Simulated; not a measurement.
**C$_{6}$H$_{18}$N$_{3}$STa (charge +1, doublet): density, localisation and related maps**

The calculation's input:

```
crystal:
  periodic: [false, false, false]
  atoms:
    - {symbol: Ta, position_ang: [-0.112864, 0.040900, 0.838245]}
    - {symbol: S, position_ang: [-0.405225, 0.148038, 2.988106]}
    - {symbol: N, position_ang: [1.875937, -0.082886, 0.445524]}
    - {symbol: C, position_ang: [2.362028, -0.075242, -0.927097]}
    - {symbol: C, position_ang: [2.948037, -0.184184, 1.429481]}
    - {symbol: H, position_ang: [3.072840, 0.766738, -1.087909]}
    - {symbol: H, position_ang: [1.536683, 0.038397, -1.658705]}
    - {symbol: H, position_ang: [2.905682, -1.018596, -1.161444]}
    - {symbol: H, position_ang: [2.544075, -0.191163, 2.456450]}
    - {symbol: H, position_ang: [3.537769, -1.114480, 1.261606]}
    - {symbol: H, position_ang: [3.652926, 0.671593, 1.319441]}
    - {symbol: N, position_ang: [-0.885062, 1.712826, -0.018534]}
    - {symbol: C, position_ang: [-0.906365, 1.859828, -1.467112]}
    - {symbol: C, position_ang: [-1.456602, 2.858982, 0.679525]}
    - {symbol: H, position_ang: [-1.947332, 2.013834, -1.831421]}
    - {symbol: H, position_ang: [-0.500305, 0.965044, -1.980799]}
    - {symbol: H, position_ang: [-0.308430, 2.743752, -1.785771]}
    - {symbol: H, position_ang: [-1.419640, 2.715742, 1.773166]}
    - {symbol: H, position_ang: [-0.901903, 3.787758, 0.412781]}
    - {symbol: H, position_ang: [-2.514852, 3.011285, 0.365993]}
    - {symbol: N, position_ang: [-1.064569, -1.603981, 0.121806]}
    - {symbol: C, position_ang: [-1.900330, -2.522823, 0.886829]}
    - {symbol: C, position_ang: [-0.954445, -1.970295, -1.283348]}
    - {symbol: H, position_ang: [-2.925560, -2.563034, 0.452339]}
    - {symbol: H, position_ang: [-1.966096, -2.212285, 1.943832]}
    - {symbol: H, position_ang: [-1.484355, -3.555112, 0.834087]}
    - {symbol: H, position_ang: [-0.288337, -1.281025, -1.840739]}
    - {symbol: H, position_ang: [-0.540383, -2.998490, -1.390405]}
    - {symbol: H, position_ang: [-1.953312, -1.961131, -1.775927]}
basis:
  gaussian: {orbitals: def2-TZVP, fitting: {mean_field: def2-universal-jkfit}, initial_orbitals: start.molden}
total_charge: 1
magnetization: {spin_polarized: true, initial_magnetization: 1}
hamiltonian: {xc: pbe0, dispersion: d4}
scf: {omitted_lower_state_checks: [starts]}
output: {orbitals: {seedname: orbitals}}
```

Launched as:

```sh
dft run in.yaml --threads 2 --pin off --events-out ev --progress --plain --max-ram 32768MiB --backend cuda --devices 0, --max-vram 18GiB
```

Geometry: PBE-D4/def2-SVP; ⟨S²⟩ = 0.81, above the pure value of 0.75; core potentials replace the inner electrons of Ta.

Computed with an electronic-structure code, UKS PBE0-D4/def2-TZVP.

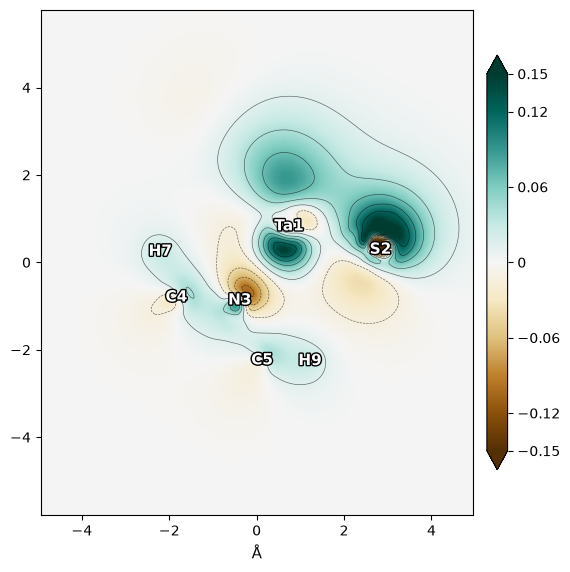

Figure 1. The HOMO (β) on the plane of atoms C4, N3 and C5 (values in Å⁻³ᐟ²; the overall sign is arbitrary).

Where does this orbital lie, and at what energy?

Answer. It lies mainly on S2 (about 25 %), Ta1 (about 20 %), N3 (about 15 %) and N12 (about 15 %). It is one of a degenerate set, so its orientation is arbitrary. Its energy is −10.66 eV.

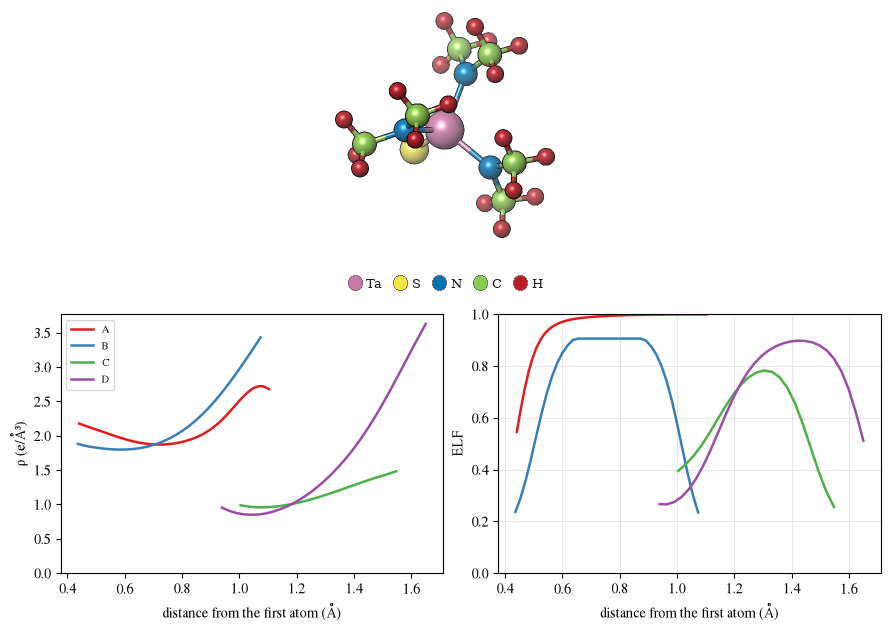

Figure 2. Electron density and electron localisation function along straight lines between neighbouring atoms. The curves leave out the atomic cores. The structure is drawn too.

Which curve belongs to which contact (C–H, C–N, Ta–N and Ta–S)? The first atom named is at distance zero.

Answer. Curve A: C–H (1.10 Å): ρ at the midpoint is about 2 e/Å³; the ELF climbs to about 1 towards the hydrogen, as it does in any bond to H; an ordinary covalent bond to hydrogen. Curve B: C–N (1.46 Å): ρ at the midpoint is about 1.9 e/Å³; the ELF peaks at about 0.90 between the atoms (a shared electron pair). Curve C: Ta–S (2.17 Å): the density is about 0.96 e/Å³ at the midpoint; the ELF peaks at about 0.80 in the valence shell of S, 0.9 Å from its nucleus, and is about 0.50 at the midpoint. Curve D: Ta–N (2.03 Å): ρ at the midpoint is about 0.86 e/Å³; the ELF peaks at about 0.90 in the valence shell of N, 0.6 Å from its nucleus, and is about 0.30 at the midpoint.

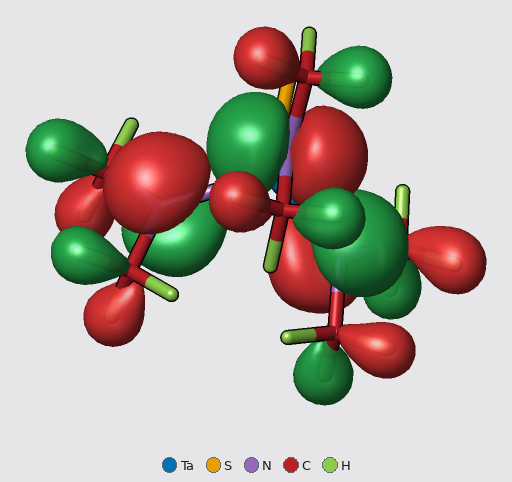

Figure 3. One frontier orbital at ±0.08 Å⁻³ᐟ² (green and red are the two phases), seen at an oblique angle.

Which orbital is it: HOMO (β) or LUMO (β)?

Answer. The LUMO (β), at −8.47 eV. Its weight (Hirshfeld) is mainly on N3 (about 20 %), N21 (about 20 %) and N12 (about 20 %).

The PBE0-D4/def2-TZVP single point behind this (29 atoms in its input) took 6.5 s (wall time) on one NVIDIA H100 GPU, with 2 threads of AMD EPYC 7R13. The host and GPU were shared, and the program was a development build.
